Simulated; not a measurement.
# ClFH4MgSi2: what the fields show

The calculation's input:

```
crystal:
  periodic: [false, false, false]
  atoms:
    - {symbol: Cl, position_ang: [-1.046161, 1.161889, 0.957852]}
    - {symbol: F, position_ang: [-0.402767, 2.049145, 4.534496]}
    - {symbol: Mg, position_ang: [0.417079, 1.711966, 3.029010]}
    - {symbol: Si, position_ang: [2.405277, 1.385586, 1.404768]}
    - {symbol: Si, position_ang: [0.787353, 0.931453, -0.249831]}
    - {symbol: H, position_ang: [3.223908, 2.514761, 0.867759]}
    - {symbol: H, position_ang: [3.301439, 0.189836, 1.430412]}
    - {symbol: H, position_ang: [0.541460, 1.899756, -1.350140]}
    - {symbol: H, position_ang: [0.619866, -0.445564, -0.783222]}
basis:
  gaussian:
    orbitals: def2-TZVPD
hamiltonian:
  xc: pbe0
output:
  forces: true
  orbitals: {seedname: orbitals}
```

Run with:

```sh
dft run input.yaml --threads 2 --pin off --max-ram 4350MiB --events-out events.jsonl --progress --plain --runs-dir runs
```

Geometry: B3LYP/6-31G*.

Method: isolated molecule in a Gaussian basis; Kohn-Sham density functional theory, functional PBE0.

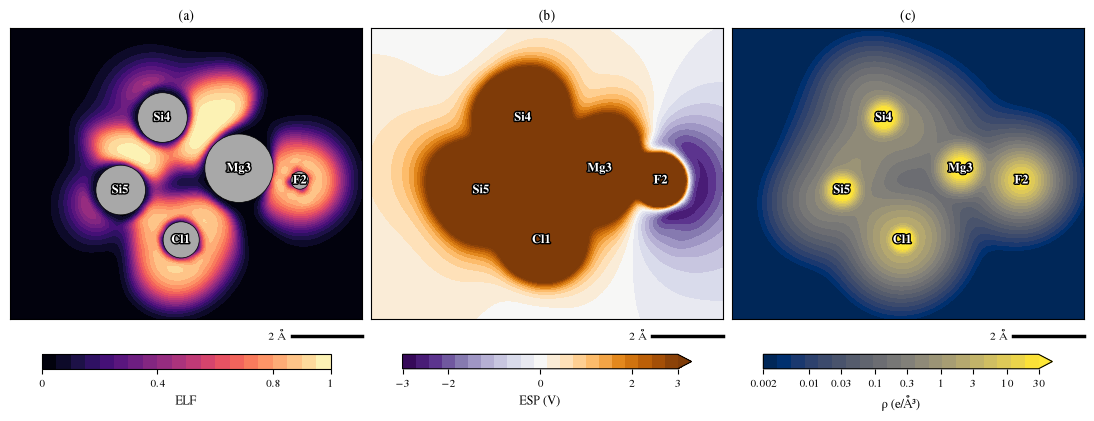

Figure 1. (a) ELF; (b) electrostatic potential; (c) total electron density on the plane of atoms Cl1, Si5 and Si4. Grey discs cover the atomic cores in the ELF map.

### What does the map show?

- The plane passes through Cl, F, Mg and Si nuclei.
- Mg–F (1.75 Å): ρ at the midpoint is about 0.65 e/Å³; the ELF peaks at about 0.85 in the valence shell of F, 0.5 Å from its nucleus, and is about 0.20 at the midpoint: a largely ionic contact.
- Si–Cl (2.21 Å): the density is about 0.67 e/Å³ at the midpoint, with its minimum of 0.49 e/Å³ about 0.8 Å from Si; the ELF peaks at about 0.85 between the atoms, as expected for a polar covalent bond.
- Si–Si (2.36 Å): the density is about 0.6 e/Å³ at the midpoint; the ELF peaks at about 1 between the atoms (localised, covalent bonding).
- Mg–Si (2.59 Å): ρ at the midpoint is about 0.35 e/Å³; the ELF peaks at about 1 in the valence shell of Si, 1.2 Å from its nucleus, and is about 0.95 at the midpoint.
- Mg–Cl (2.59 Å): ρ at the midpoint is about 0.25 e/Å³; the ELF peaks at about 0.90 in the valence shell of Cl, 0.8 Å from its nucleus, and falls to about 0 next to Mg; an ionic contact with no shared pair.
- In this plane, outside the dense part of the molecule, the potential is most negative (−2.7 V) near F2.

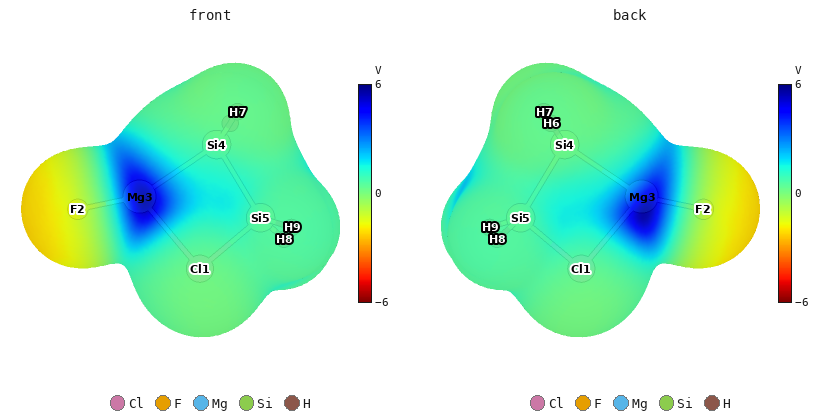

Figure 2. The molecular electrostatic potential painted on the density surface at 0.002 e/bohr³, seen from the front and from behind; red is negative and blue positive.

### Where is the surface potential most negative and most positive?

The most negative region (about −2.2 V) lies over F2, the most positive (about +5.3 V) over Mg3.

### What dipole moment does the calculation give?

Its dipole moment is 3.68 D.

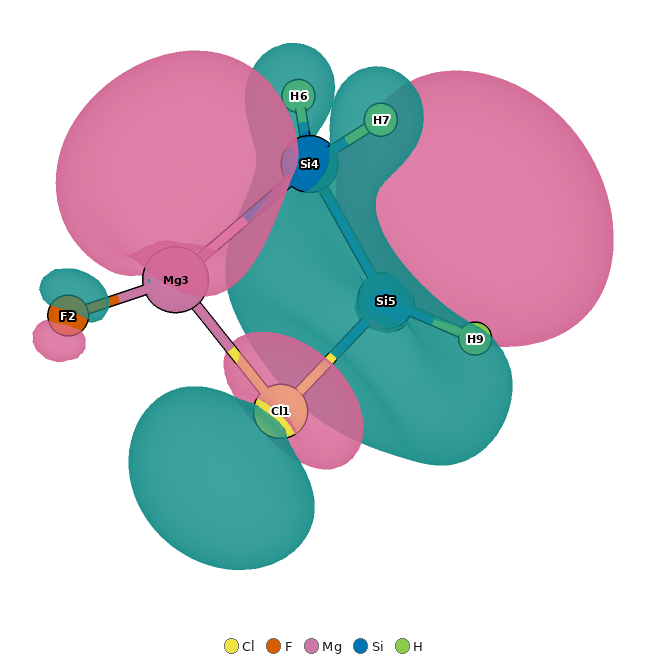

Figure 3. The LUMO at ±0.04 Å⁻³ᐟ² (teal and pink are the two phases), seen at an oblique angle.

### Where does this orbital lie, and at what energy?

Its weight (Hirshfeld) is mainly on Si5 (about 50 %), Cl1 (about 15 %), Si4 (about 15 %) and Mg3 (about 10 %). Its energy is −1.35 eV.

Time and hardware: the run behind this (9 atoms in its input) took 12 s of wall time on 2 threads of Intel Xeon at 2.7 GHz. The host was shared, so the time is rough. The program was a development build.
